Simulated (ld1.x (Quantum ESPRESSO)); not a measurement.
**Pseudopotential generation for rhodium: PAW, PBE**

Aim: build the potential from the settings below, then test how well it stands in for the atom: other configurations, scattering, ghost states and the plane-wave cutoff that it needs.

The numbers are computed with ld1.x (Quantum ESPRESSO) 7.5 (PBE, scalar-relativistic, spin-unpolarised reference atom).

## Step 1: The design

The settings as typed:

* element: rhodium (Rh, Z = 45)
* type: PAW
* frozen core: [Ar] 3d10
* valence charge: 17
* reference configuration: 4s2 4p6 4d8 5s1 5p0
* partial waves: 4s (bound): rcut 1.35, rcutus 1.45 bohr; 5s (bound): rcut 1.35, rcutus 1.45 bohr; 4p (bound): rcut 1.60, rcutus 1.80 bohr; 5p (bound, empty): rcut 1.60, rcutus 1.80 bohr; 4d (bound): rcut 1.55, rcutus 1.75 bohr; 4d channel at 0.05 Ry: rcut 1.55, rcutus 1.75 bohr
* local potential: all-electron potential smoothed inside 1.65 bohr (lloc = -1)
* core correction: Bessel-smoothed model core inside 1.30 bohr
* augmentation charge: GAUSS, radius 1.45 bohr

An earlier all-electron run gives the scale for the radii.

All-electron outer shells of the reference configuration (PBE, scalar-relativistic, ld1.x):

| shell | level (eV) | outermost node (bohr) | outermost maximum (bohr) |
| --- | --- | --- | --- |
| 3p | -482.86 | 0.15 | 0.34 |
| 3d | -300.61 | – | 0.29 |
| 4s | -82.49 | 0.47 | 0.88 |
| 4p | -50.42 | 0.47 | 0.94 |
| 4d | -5.94 | 0.46 | 1.14 |
| 5s | -4.30 | 1.19 | 2.63 |
| 5p | -0.85 | 1.35 | 3.93 |

## Step 2: Generating the potential

Input file Rh.in:

```
 &input
   title='Rh', zed=45., rel=1, dft='PBE', iswitch=3,
   config='[Kr] 4d8 5s1 5p0',
   nld=3, rlderiv=1.95, eminld=-8.0, emaxld=5.0, deld=0.04
 /
 &inputp
   pseudotype=3, lpaw=.true., tm=.true., lloc=-1, rcloc=1.65,
   nlcc=.true., new_core_ps=.true., rcore=1.30,
   which_augfun='GAUSS', rmatch_augfun=1.45,
   file_pseudopw='Rh.UPF', file_wfcaegen='ae.wfc', file_wfcncgen='nc.wfc', file_beta='beta', file_chi='chi', file_wfcusgen='us.wfc'
 /
6
4S  1  0   2.00   0.00  1.35  1.45  0.0
5S  2  0   1.00   0.00  1.35  1.45  0.0
4P  2  1   6.00   0.00  1.60  1.80  0.0
5P  3  1   0.00   0.00  1.60  1.80  0.0
4D  3  2   8.00   0.00  1.55  1.75  0.0
4D  3  2   0.00   0.05  1.55  1.75  0.0
 &test
   configts(1)='4s2 4p6 4d8 5s1 5p0'
 /
```

Started as:

```sh
$ ld1.x < Rh.in > Rh.out
```

The output, Rh.out (without the banner and most projector matrices):

```text
     Program LD1 v.7.5
     --------------------------- All-electron run ----------------------------

     Rh
     scalar relativistic calculation

     atomic number is 45.00
     dft =PBE   lsd =0 sic =0 latt =0  beta=0.20 tr2=1.0E-14
     Exchange-correlation= PBE
                           (   1   4   3   4   0   0   0)
     mesh =1233 r(mesh) =  98.82371 a.u. xmin = -7.00 dx = 0.01250
     1 Ry =  13.60569312 eV, c = 137.03599908

     n l     nl                  e(Ry)          e(Ha)          e(eV)
     1 0     1S 1( 2.00)     -1693.3289      -846.6645    -23038.9134
     2 0     2S 1( 2.00)      -245.4905      -122.7453     -3340.0684
     2 1     2P 1( 6.00)      -220.0045      -110.0023     -2993.3141
     3 0     3S 1( 2.00)       -43.8678       -21.9339      -596.8524
     3 1     3P 1( 6.00)       -35.4892       -17.7446      -482.8551
     4 0     4S 1( 2.00)        -6.0632        -3.0316       -82.4943
     4 1     4P 1( 6.00)        -3.7058        -1.8529       -50.4205
     3 2     3D 1(10.00)       -22.0941       -11.0470      -300.6054
     4 2     4D 1( 8.00)        -0.4366        -0.2183        -5.9401
     5 0     5S 1( 1.00)        -0.3160        -0.1580        -4.3000
     5 1     5P 1( 0.00)        -0.0625        -0.0313        -0.8508

     final scf error:  2.7E-15 reached in  34 iterations

     Etot =   -9568.237170 Ry,   -4784.118585 Ha, -130182.498656 eV

     Ekin =    9909.476171 Ry,    4954.738085 Ha,  134825.291786 eV
     Encl =  -23095.705631 Ry,  -11547.852816 Ha, -314233.083280 eV
     Eh   =    3894.991096 Ry,    1947.495548 Ha,   52994.053563 eV
     Exc  =    -276.998804 Ry,    -138.499402 Ha,   -3768.760725 eV

     normalization and overlap integrals

     s(1S/1S) =  1.000000  <r> =   0.0326  <r2> =    0.0014  r(max) =   0.0211
     s(2S/2S) =  1.000000  <r> =   0.1419  <r2> =    0.0237  r(max) =   0.1201
     s(2P/2P) =  1.000000  <r> =   0.1237  <r2> =    0.0187  r(max) =   0.0959
     s(3S/3S) =  1.000000  <r> =   0.3906  <r2> =    0.1746  r(max) =   0.3520
     s(3P/3P) =  1.000000  <r> =   0.3905  <r2> =    0.1772  r(max) =   0.3433
     s(4S/4S) =  1.000000  <r> =   0.9803  <r2> =    1.0896  r(max) =   0.8766
     s(4P/4P) =  1.000000  <r> =   1.0819  <r2> =    1.3435  r(max) =   0.9449
     s(3D/3D) =  1.000000  <r> =   0.3704  <r2> =    0.1640  r(max) =   0.2918
     s(4D/4D) =  1.000000  <r> =   1.5921  <r2> =    3.1759  r(max) =   1.1398
     s(5S/5S) =  1.000000  <r> =   3.3065  <r2> =   12.7169  r(max) =   2.6336
     s(5P/5P) =  1.000000  <r> =   5.3143  <r2> =   34.1679  r(max) =   3.9288

     ------------------------ End of All-electron run ------------------------

     --------------------- Generating PAW atomic setup --------------------

      Generating local potential from pseudized AE potential:
      Matching radius rcloc =   1.6500

      Local pseudo, rcloc= 1.638 Estimated cut-off energy=     9.46 Ry

      Computing core charge for nlcc:

       r > 1.31 : true rho core
      Core charge pseudized with two Bessel functions
      Integrated core pseudo-charge :   0.37
      Wfc-us  4S rcutus= 1.445  Estimated cut-off energy=    25.69 Ry
      Wfc-us  5S rcutus= 1.445  Estimated cut-off energy=    50.14 Ry
      Wfc-us  4P rcutus= 1.810  Estimated cut-off energy=    26.25 Ry
      Wfc-us  5P rcutus= 1.810  Estimated cut-off energy=    48.80 Ry
      Wfc-us  4D rcutus= 1.765  Estimated cut-off energy=    37.05 Ry
      Wfc-us  4D rcutus= 1.765  Estimated cut-off energy=    39.34 Ry

     Required augmentation: GAUSS   radius:    1.450000
     Message from routine us2paw:
     GAUSS augmentation functions are ususally harder than BESSEL; use BESSEL instead unless you have discontinuity in local potential

     Estimated PAW energy = -469.639775 Ryd

     The PAW screened D coefficients
     8.50060     2.73816     0.00000     0.00000     0.00000     0.00000
     2.73816     0.82725     0.00000     0.00000     0.00000     0.00000
     0.00000     0.00000    -1.07668     0.46532     0.00000     0.00000
     0.00000     0.00000     0.46532     0.06524     0.00000     0.00000
     0.00000     0.00000     0.00000     0.00000    -0.56487    -0.34606
     0.00000     0.00000     0.00000     0.00000    -0.34606    -0.20955

     The PAW descreened D coefficients (US)
     1.27377     0.29064     0.00000     0.00000     0.00000     0.00000
     0.29064    -0.01638     0.00000     0.00000     0.00000     0.00000
     0.00000     0.00000     2.53011    -0.76899     0.00000     0.00000
     0.00000     0.00000    -0.76899    -0.74774     0.00000     0.00000
     0.00000     0.00000     0.00000     0.00000     1.50490     1.03855
     0.00000     0.00000     0.00000     0.00000     1.03855     0.71474

     ------------------- End of pseudopotential generation -------------------

     [... the all-electron block is printed once more ...]


     Computing logarithmic derivative in   1.93887
     Computing logarithmic derivative in   1.93887
     Computing the partial wave expansion
     R is outside the sphere for l=    0 j= 0.00
     R is outside the sphere for l=    0 j= 0.00
     R is outside the sphere for l=    1 j= 0.00
     R is outside the sphere for l=    1 j= 0.00
     R is outside the sphere for l=    2 j= 0.00
     R is outside the sphere for l=    2 j= 0.00

     ---------------------- Testing the pseudopotential ----------------------

     Rh
     scalar relativistic calculation

     atomic number is 45.00   valence charge is 17.00
     dft = SLA  PW   PBX  PBC   lsd =0 sic =0 latt =0  beta=0.20 tr2=1.0E-14
     mesh =1233 r(mesh) =  98.82371 xmin = -7.00 dx = 0.01250

     n l     nl             e AE (Ry)        e PS (Ry)    De AE-PS (Ry)
     1 0     4S   1( 2.00)       -6.06322       -6.06317       -0.00005
     2 1     4P   1( 6.00)       -3.70584       -3.70581       -0.00003
     3 2     4D   1( 8.00)       -0.43659       -0.43658       -0.00001
     2 0     5S   1( 1.00)       -0.31604       -0.31603       -0.00001
     3 1     5P   1( 0.00)       -0.06254       -0.06254        0.00000

     eps = 4.4E-15  iter =  8

     Etot =   -9568.237170 Ry,   -4784.118585 Ha, -130182.498656 eV
     Etotps =  -469.639773 Ry,    -234.819887 Ha,   -6389.774631 eV

     Ekin =     300.719465 Ry,     150.359733 Ha,    4091.496758 eV
     Encl =    -683.487906 Ry,    -341.743953 Ha,   -9299.326697 eV
     Ehrt =     190.127446 Ry,      95.063723 Ha,    2586.815683 eV
     Ecxc =    -276.998778 Ry,    -138.499389 Ha,   -3768.760374 eV
     (Ecc =      -0.315189 Ry,      -0.157594 Ha,      -4.288363 eV)

     ---------------------- End of pseudopotential test ----------------------
```

Run time: 1.8 s. Hardware: 1 thread of Neoverse-V2, shared host. This counts the later configuration tests of the new file too.

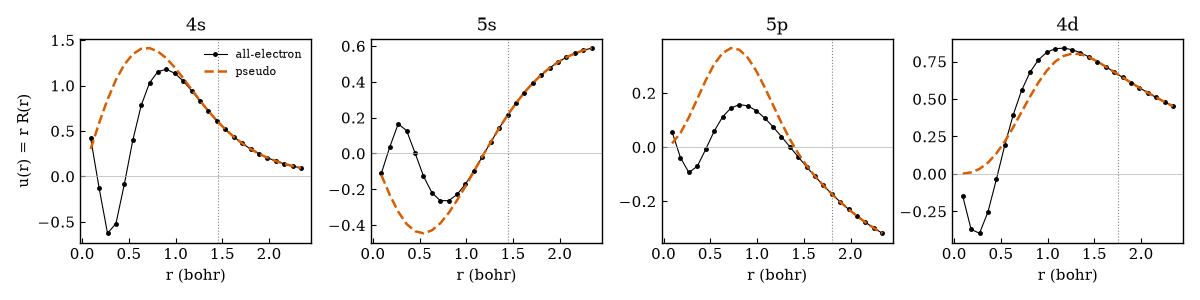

All-electron and pseudo partial waves (4s, 5s, 5p, 4d), with the matching radii dotted. The curves join 26 sampled radii, too few to resolve the innermost nodes.

## Step 3: Transferability test

Input file Rh.test.in:

```
 &input
   title='Rh', zed=45., rel=1, dft='PBE', iswitch=2,
   config='[Kr] 4d8 5s1 5p0'
 /
 &test
   file_pseudo='Rh.UPF', nconf=8,
   configts(1)='4s2 4p6 4d8 5s1 5p0',
   configts(2)='4s2 4p6 4d8 5s0 5p0',
   configts(3)='4s2 4p6 4d7 5s0 5p0',
   configts(4)='4s2 4p6 4d6 5s0 5p0',
   configts(5)='4s2 4p6 4d8 5s0.5 5p0',
   configts(6)='4s2 4p5 4d8 5s1 5p0',
   configts(7)='4s2 4p6 4d7 5s1 5p1',
   configts(8)='4s2 4p6 4d8.5 5s0.5 5p0'
 /
```

Started as:

```sh
$ ld1.x < Rh.test.in > Rh.test.out
```

Rh.test.out, the pseudopotential blocks:

```text
     ---------------------- Testing the pseudopotential ----------------------

     Rh
     scalar relativistic calculation

     atomic number is 45.00   valence charge is 17.00
     dft =SLA  PW   PBX  PBC   lsd =0 sic =0 latt =0  beta=0.20 tr2=1.0E-14
     mesh =1233 r(mesh) =  98.82371 xmin = -7.00 dx = 0.01250

     n l     nl             e AE (Ry)        e PS (Ry)    De AE-PS (Ry)
     1 0     4S   1( 2.00)       -6.06322       -6.06317       -0.00005
     2 1     4P   1( 6.00)       -3.70584       -3.70581       -0.00003
     3 2     4D   1( 8.00)       -0.43659       -0.43658       -0.00001
     2 0     5S   1( 1.00)       -0.31604       -0.31603       -0.00001
     3 1     5P   1( 0.00)       -0.06254       -0.06254        0.00000

     eps = 4.4E-15  iter =  8

     Etot =   -9568.237171 Ry,   -4784.118586 Ha, -130182.498677 eV
     Etotps =  -469.639773 Ry,    -234.819887 Ha,   -6389.774631 eV

     Ekin =     300.719465 Ry,     150.359733 Ha,    4091.496757 eV
     Encl =    -683.487906 Ry,    -341.743953 Ha,   -9299.326697 eV
     Ehrt =     190.127446 Ry,      95.063723 Ha,    2586.815683 eV
     Ecxc =    -276.998778 Ry,    -138.499389 Ha,   -3768.760374 eV
     (Ecc =      -0.315189 Ry,      -0.157594 Ha,      -4.288363 eV)

     ---------------------- End of pseudopotential test ----------------------

     ---------------------- Testing the pseudopotential ----------------------

     Rh
     [...]
     n l     nl             e AE (Ry)        e PS (Ry)    De AE-PS (Ry)
     1 0     4S   1( 2.00)       -6.62848       -6.62645       -0.00204
     2 1     4P   1( 6.00)       -4.27358       -4.27155       -0.00204
     3 2     4D   1( 8.00)       -0.99835       -0.99770       -0.00065
     2 0     5S   1( 0.00)       -0.79233       -0.79275        0.00042
     3 1     5P   1( 0.00)       -0.45522       -0.45559        0.00037

     eps = 1.8E-15  iter = 15

     Etot =   -9567.688836 Ry,   -4783.844418 Ha, -130175.038199 eV
     Etotps =  -469.091131 Ry,    -234.545565 Ha,   -6382.309970 eV
     dEtot_ae =       0.548335 Ry
     dEtot_ps =       0.548642 Ry,   Delta E=      -0.000307 Ry

     [...]
     ---------------------- End of pseudopotential test ----------------------

     ---------------------- Testing the pseudopotential ----------------------

     Rh
     [...]
     n l     nl             e AE (Ry)        e PS (Ry)    De AE-PS (Ry)
     1 0     4S   1( 2.00)       -7.60381       -7.60635        0.00254
     2 1     4P   1( 6.00)       -5.23634       -5.23922        0.00288
     3 2     4D   1( 7.00)       -1.89203       -1.89342        0.00139
     2 0     5S   1( 0.00)       -1.44603       -1.44535       -0.00068
     3 1     5P   1( 0.00)       -1.01309       -1.01656        0.00347

     eps = 9.7E-16  iter = 15

     Etot =   -9566.254826 Ry,   -4783.127413 Ha, -130155.527503 eV
     Etotps =  -467.657054 Ry,    -233.828527 Ha,   -6362.798367 eV
     dEtot_ae =       1.982345 Ry
     dEtot_ps =       1.982719 Ry,   Delta E=      -0.000374 Ry

     [...]
     ---------------------- End of pseudopotential test ----------------------

     ---------------------- Testing the pseudopotential ----------------------

     Rh
     [...]
     n l     nl             e AE (Ry)        e PS (Ry)    De AE-PS (Ry)
     1 0     4S   1( 2.00)       -8.71237       -8.72783        0.01546  !
     2 1     4P   1( 6.00)       -6.32630       -6.34129        0.01499  !
     3 2     4D   1( 6.00)       -2.90402       -2.91347        0.00945  !
     2 0     5S   1( 0.00)       -2.18179       -2.17988       -0.00191
     3 1     5P   1( 0.00)       -1.66334       -1.67900        0.01566  !

     eps = 5.3E-15  iter = 14

     Etot =   -9563.865762 Ry,   -4781.932881 Ha, -130123.022630 eV
     Etotps =  -465.263092 Ry,    -232.631546 Ha,   -6330.226845 eV
     dEtot_ae =       4.371409 Ry
     dEtot_ps =       4.376682 Ry,   Delta E=      -0.005273 Ry

     [...]
     ---------------------- End of pseudopotential test ----------------------

     ---------------------- Testing the pseudopotential ----------------------

     Rh
     [...]
     n l     nl             e AE (Ry)        e PS (Ry)    De AE-PS (Ry)
     1 0     4S   1( 2.00)       -6.33314       -6.33221       -0.00093
     2 1     4P   1( 6.00)       -3.97705       -3.97613       -0.00092
     3 2     4D   1( 8.00)       -0.70578       -0.70549       -0.00029
     2 0     5S   1( 0.50)       -0.54557       -0.54576        0.00019
     3 1     5P   1( 0.00)       -0.24778       -0.24787        0.00009

     eps = 2.1E-15  iter = 13

     Etot =   -9568.022625 Ry,   -4784.011312 Ha, -130179.579625 eV
     Etotps =  -469.425138 Ry,    -234.712569 Ha,   -6386.854372 eV
     dEtot_ae =       0.214546 Ry
     dEtot_ps =       0.214635 Ry,   Delta E=      -0.000089 Ry

     [...]
     ---------------------- End of pseudopotential test ----------------------

     ---------------------- Testing the pseudopotential ----------------------

     Rh
     [...]
     n l     nl             e AE (Ry)        e PS (Ry)    De AE-PS (Ry)
     1 0     4S   1( 2.00)       -7.03611       -7.04785        0.01174  !
     2 1     4P   1( 5.00)       -4.65642       -4.66614        0.00972  !
     3 2     4D   1( 8.00)       -1.29264       -1.29742        0.00478
     2 0     5S   1( 1.00)       -0.90178       -0.90053       -0.00125
     3 1     5P   1( 0.00)       -0.52739       -0.52887        0.00148

     eps = 8.5E-15  iter = 18

     Etot =   -9564.074649 Ry,   -4782.037324 Ha, -130125.864680 eV
     Etotps =  -465.470391 Ry,    -232.735195 Ha,   -6333.047298 eV
     dEtot_ae =       4.162522 Ry
     dEtot_ps =       4.169382 Ry,   Delta E=      -0.006860 Ry

     [...]
     ---------------------- End of pseudopotential test ----------------------

     ---------------------- Testing the pseudopotential ----------------------

     Rh
     [...]
     n l     nl             e AE (Ry)        e PS (Ry)    De AE-PS (Ry)
     1 0     4S   1( 2.00)       -6.45106       -6.45397        0.00291
     2 1     4P   1( 6.00)       -4.08260       -4.08580        0.00320
     3 2     4D   1( 7.00)       -0.75514       -0.75607        0.00093
     2 0     5S   1( 1.00)       -0.46857       -0.46727       -0.00131
     3 1     5P   1( 1.00)       -0.15402       -0.15401       -0.00001

     eps = 5.8E-16  iter = 17

     Etot =   -9567.750666 Ry,   -4783.875333 Ha, -130175.879442 eV
     Etotps =  -469.152854 Ry,    -234.576427 Ha,   -6383.149765 eV
     dEtot_ae =       0.486505 Ry
     dEtot_ps =       0.486919 Ry,   Delta E=      -0.000414 Ry

     [...]
     ---------------------- End of pseudopotential test ----------------------

     ---------------------- Testing the pseudopotential ----------------------

     Rh
     [...]
     n l     nl             e AE (Ry)        e PS (Ry)    De AE-PS (Ry)
     1 0     4S   1( 2.00)       -5.94422       -5.94273       -0.00150
     2 1     4P   1( 6.00)       -3.59140       -3.58975       -0.00165
     3 2     4D   1( 8.50)       -0.34607       -0.34573       -0.00034
     2 0     5S   1( 0.50)       -0.28044       -0.28086        0.00043
     3 1     5P   1( 0.00)       -0.04637       -0.04647        0.00011

     eps = 1.5E-15  iter = 13

     Etot =   -9568.283528 Ry,   -4784.141764 Ha, -130183.129390 eV
     Etotps =  -469.685849 Ry,    -234.842925 Ha,   -6390.401529 eV
     dEtot_ae =      -0.046357 Ry
     dEtot_ps =      -0.046076 Ry,   Delta E=      -0.000280 Ry

     [...]
     ---------------------- End of pseudopotential test ----------------------
```

The tests as a table, with energies relative to 4s2 4p6 4d8 5s1 5p0.

```tsv
valence configuration	charge	ΔE all-electron (eV)	error AE − PS (meV)
4s2 4p6 4d8 5s0 5p0	+1	7.460	-4.2
4s2 4p6 4d7 5s0 5p0	+2	26.971	-5.1
4s2 4p6 4d6 5s0 5p0	+3	59.476	-72
4s2 4p6 4d8 5s0.5 5p0	+0.5	2.919	-1.2
4s2 4p5 4d8 5s1 5p0	+1	56.634	-93
4s2 4p6 4d7 5s1 5p1	0	6.619	-5.6
4s2 4p6 4d8.5 5s0.5 5p0	0	-0.631	-3.8
```

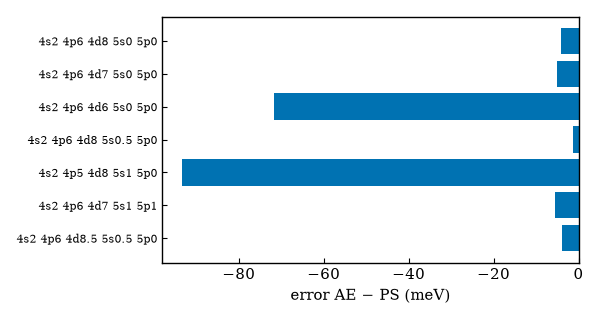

Error of the potential in each test configuration.

## Step 4: Scattering by logarithmic derivatives

Taken from the files of the generation run. The phase is arctan(r·u′/u) with u = r·R, unwrapped, with energies in Ry. A pole is an energy at which the radial function vanishes at the test radius. The pseudo phase is shifted by a multiple of π to meet the all-electron one at the reference energy. Levels narrower than the energy grid can be missing from the poles. Left out: s, p, where the overlap operator is not positive , so their phases aren't trusted. The last column is the largest difference on the grid between −1 and +1 Ry.

```tsv
channel	radius (bohr)	reference (Ry)	poles AE	poles PS	window around the reference with phases within 0.05 rad (Ry)	largest difference near zero (rad)
d	1.94	-0.44	0.79	0.79	the whole range	0.000
```

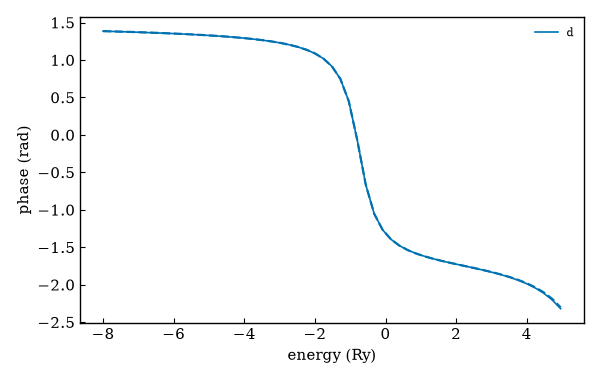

All-electron (solid) and pseudo (dashed) phases against energy.

## Step 5: Plane-wave convergence, by spherical Bessel functions

This step uses the generator's waves and projectors in a separate script. Basis: spherical Bessel functions vanishing at 20 bohr, q² up to the cutoff; potential fixed at the reference.

No cutoffs are read. The overlap operator is not positive in s, p (lowest eigenvalue -1.641), so the test is not defined there. The ghost test is not conclusive.

## Step 6: What came out

| quantity | value |
| --- | --- |
| cutoffs | not determined |
| bound ghosts | not determined |
| largest test error (AE − PS) | -93 meV, for 4s2 4p5 4d8 5s1 5p0 |
| largest phase difference near zero energy, channels read | 0.000 rad |
| lowest eigenvalue of the overlap (Bessel basis) | -1.641 (p) |

In words: The overlap operator is not positive definite in s, p, so a plane-wave run would break down once the basis is large enough. By total energies transferability is fair: the largest error is 93 meV on 56.6 eV, for 4s2 4p5 4d8 5s1 5p0. That test lies far up in energy; among those under 40 eV, nearer to bonding, the largest error is 5.6 meV. No cutoffs are read. Ghosts could not be judged. Near zero energy the phases of the channels with partial waves that could be evaluated agree within 0.001 rad. All of this concerns the isolated atom, not yet a solid.
